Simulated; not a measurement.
C$_{5}$H$_{5}$BrN$_{2}$

Input

```
crystal:
  periodic: [false, false, false]
  atoms:
    - {symbol: C, position_ang: [-0.881375, 0.661282, 2.522186]}
    - {symbol: C, position_ang: [-0.123793, 0.745225, 1.229536]}
    - {symbol: C, position_ang: [1.896805, 0.809947, 0.141367]}
    - {symbol: C, position_ang: [0.053466, 0.905622, -1.167608]}
    - {symbol: C, position_ang: [-0.751163, 0.832226, -0.028922]}
    - {symbol: Br, position_ang: [-2.644684, 0.851734, -0.209367]}
    - {symbol: N, position_ang: [1.215597, 0.736202, 1.283653]}
    - {symbol: N, position_ang: [1.383923, 0.894540, -1.086079]}
    - {symbol: H, position_ang: [-1.536835, 1.537510, 2.653276]}
    - {symbol: H, position_ang: [-0.168130, 0.608393, 3.354080]}
    - {symbol: H, position_ang: [-1.533969, -0.226729, 2.539570]}
    - {symbol: H, position_ang: [2.990632, 0.800040, 0.220587]}
    - {symbol: H, position_ang: [-0.397836, 0.974669, -2.163678]}
basis:
  gaussian: {orbitals: def2-SVPD}
hamiltonian: {xc: {name: PBE0}}
output: {forces: true, orbitals: {seedname: orbitals}}
```

Run with:

```sh
dft run input.yaml --threads 4 --pin off --max-ram 7830MiB --events-out events.jsonl --progress --plain --runs-dir runs
```

Geometry: B3LYP/def2-SVP.

These are results of isolated molecule in a Gaussian basis; Kohn-Sham density functional theory, functional PBE0, not measurements.

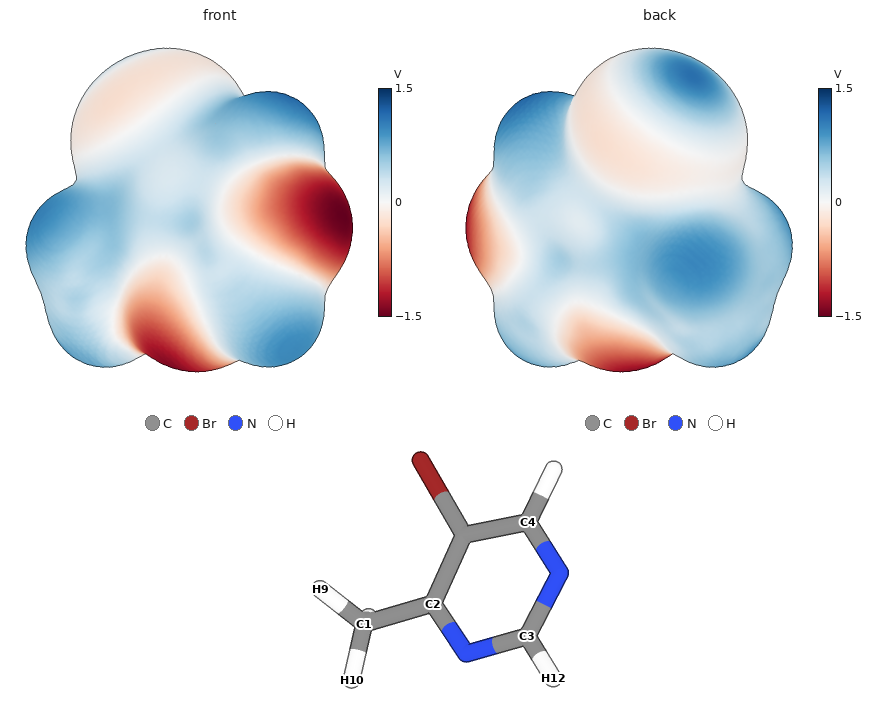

Figure 1. The molecular electrostatic potential painted on the density surface at 0.002 e/bohr³, seen from the front and from behind; the colour scale runs from red (negative) to blue (positive). The bare structure is drawn below in the same view.

Where is the surface potential most negative and most positive?

Answer. The most negative region (about −1.5 V) lies over N8, the most positive (about +1.1 V) over Br6 and H13. Br6 shows a σ-hole: about +1.1 V at the tip opposite its bond, against about −0.1 V on its flanks. N8 is a likely acceptor of a hydrogen bond.

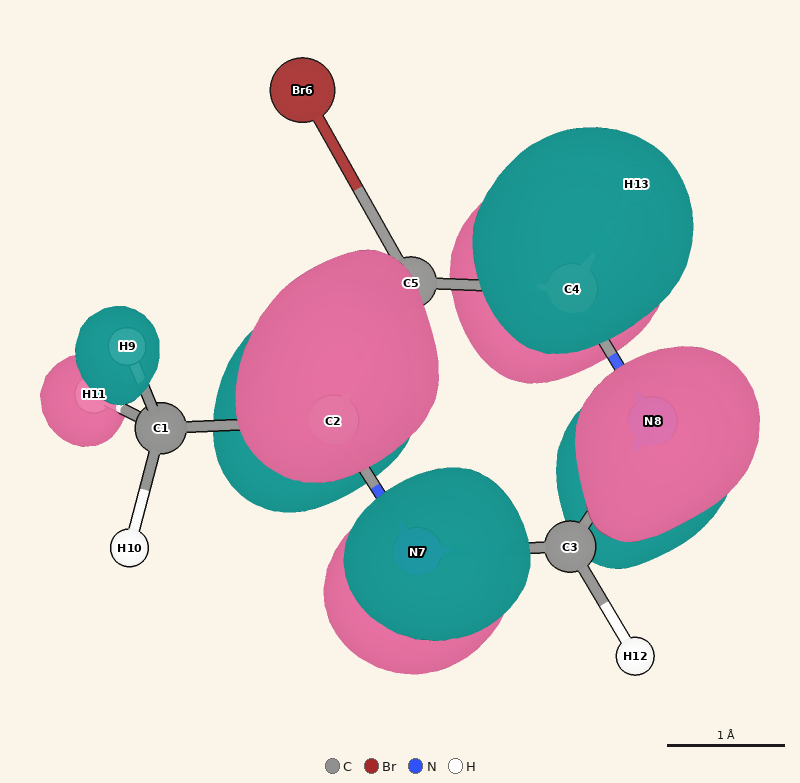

Figure 2. One frontier orbital at ±0.1 Å⁻³ᐟ² (teal and pink are the two phases), seen at a tilt.

Which orbital is it: HOMO or LUMO?

Answer. The LUMO, at −1.53 eV. By Hirshfeld shares it lies mainly on C4 (about 25 %), C2 (about 20 %), N7 (about 15 %), N8 (about 15 %) and C5 (about 10 %).

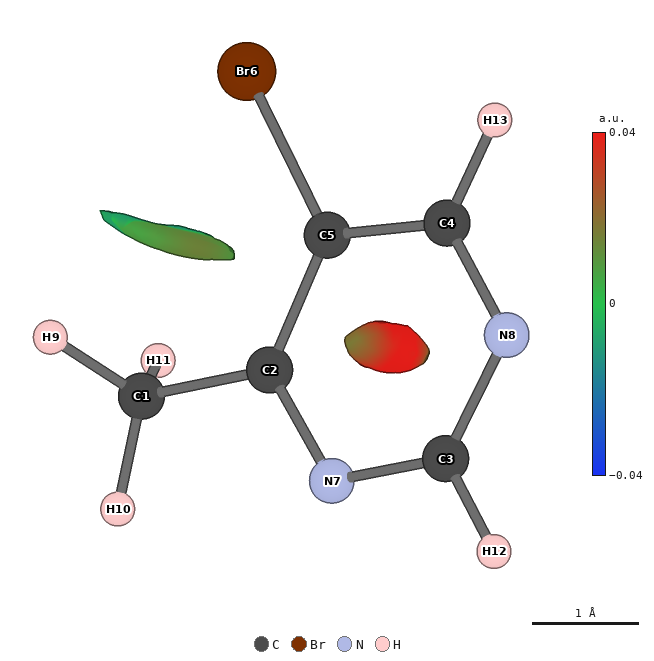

Figure 3. Non-covalent interaction (NCI) plot: the surface where the reduced density gradient is 0.6, for densities under 0.05 a.u., coloured by sign(λ₂)ρ; seen at an oblique angle.

What holds or crowds the atoms apart from the covalent bonds?

Answer. Between Br6 on one side and C1 and C2 on the other: a weak contact, attractive (blue-green) on one side and crowded (olive to red) on the other; inside the ring or cage of C2, C3, C4, C5, N7 and N8: steric crowding (red).

Run time: the run behind this (13 atoms in its input) took 8.4 s of wall time on 4 threads of Arm Neoverse V1. The host was shared, and the program was a development build.
